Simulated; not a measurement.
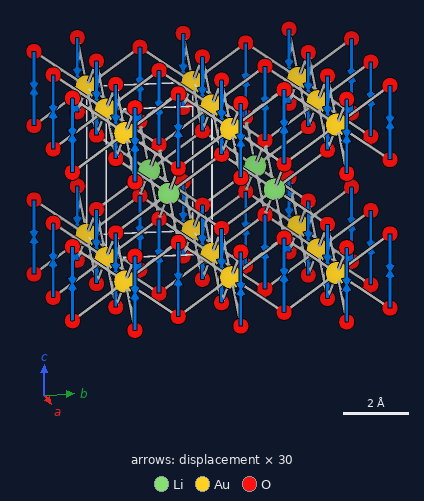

A relaxation of crystalline LiAuO4 (a generated structure, set up in P4/mmm) (coarse preliminary run). The starting structure is drawn; blue arrows show the displacements (the part carried along by the change of the cell is left out), magnified 30 times.

Style: ball-and-stick. Shown: the cell of the calculation, repeated 2 × 2 × 1 with one cell outlined, slightly off an axis.

Computed with an electronic-structure code, DFT PBEsol, scalar-relativistic, plane waves, PAW.

Input file:
```yaml
crystal:
  lattice:
    - [3.3558130751, 0.0, 0.0]
    - [0.0, 3.3558130751, 0.0]
    - [0.0, 0.0, 4.7458363636]
  atoms:
    - { symbol: Li, position: [0.5, 0.5, 0.5] }
    - { symbol: Au, position: [0.0, 0.0, 0.0] }
    - { symbol: O, position: [0.0, 0.5, 0.25] }
    - { symbol: O, position: [0.5, 0.0, 0.75] }
    - { symbol: O, position: [0.0, 0.5, 0.75] }
    - { symbol: O, position: [0.5, 0.0, 0.25] }
basis:
  ecutwfc: 420
kpoints:
  mp_grid: { grid: [6, 6, 4] }
hamiltonian:
  xc: pbesol
scf:
  occupations: { method: gaussian, width: 0.1 }
output:
  forces: true
  stress: true
  eigenvalues: true
relax:
  adjacent_minimum: "off"
  f_tol: 0.05
  max_steps: 80
  cell: { stress_tol: 0.5 }
```

Question: What happened in the run?

Answer: Over 4 accepted moves (6 points after the start) the energy falls by 31.8 meV per atom. Largest force component: 0.044 eV/Å at the start, 0.0052 eV/Å at the end. The pressure goes from 14.18 to 0.25 GPa. The SCF was repeated twice at an unchanged geometry on a basis and grid sized afresh for the cell, which shifted the energy by 6.3 meV per atom at most. The largest moves relative to the cell, 0.043 Å, are those of O3, O4, O5 and O6. O4 goes along +c. Au and Li stay in place. The drawn cell changes as follows: a = b 3.356 → 3.427 Å (+2.1 %), c 4.746 → 4.960 Å (+4.5 %); the volume changes by +9.0 %. Among the contacts that change: Li1–O3 2.055 → 2.141 Å, Au2–O3 2.055 → 2.090 Å. Bond angles that change, for instance: Li1–O3–Li1 109.5° → 106.3°. The space group stays P4/mmm (No. 123). The run took about 10 core-seconds on a shared host.
